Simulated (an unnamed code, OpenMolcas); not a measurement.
A ladder of methods for C5H9NO (N-methylpyrrolidone (NMP))

The species is C5H9NO (16 atoms), meant as a singlet with charge 0. SMILES: `CN1CCCC1=O`. The coordinates come from a PBE0-D4/def2-TZVP relaxation. This is one conformer, not always the lowest.

Each level gives the electronic atomisation energy (eV). The values are calculated. Electronic energies at fixed atoms, without zero-point motion or spin-orbit coupling.

| level | kind | program | value (eV) | CPU time (all runs) |
| --- | --- | --- | --- | --- |
| SVWN5/6-31G* (spherical functions) | LDA | unnamed code | 81.71 | 11 s |
| PBE/6-31G* (spherical functions) | GGA | OpenMolcas | 72.43 | – |
| M06-L/6-31G* (spherical functions) | meta-GGA | OpenMolcas | 69.84 | – |
| B3LYP/6-31G* (Cartesian functions) | global hybrid | OpenMolcas | 69.79 | – |
| CAM-B3LYP/6-31G* (spherical functions) | range-separated hybrid | unnamed code | 70.60 | 22 s |
| B2PLYP/6-31G* (spherical functions) | double hybrid | unnamed code | 68.36 | 27 s |
| MP2/6-31G* (spherical functions) | perturbation theory | unnamed code | 65.43 | 10 s |
| CCSD/6-31G* (spherical functions) | coupled cluster or CI | unnamed code | 63.46 | 1.7 min |

The values span 63.46 to 81.71 eV. CPU times are rough (shared hosts, several kinds of processor).

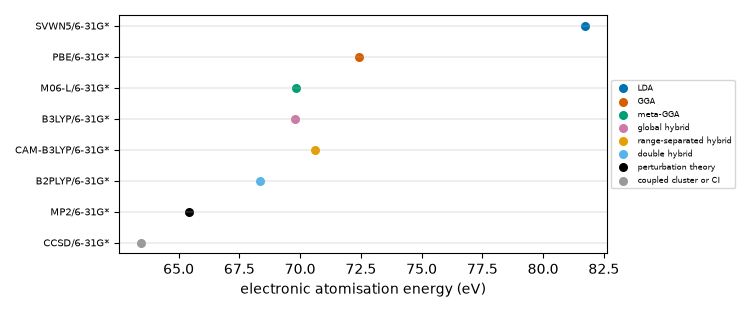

The values of the table, level by level.

Hardware for the timed runs behind this: one thread of Arm Neoverse V2 or Intel Xeon 6975P-C (Granite Rapids). The machines were shared, and the unnamed code was a development build.
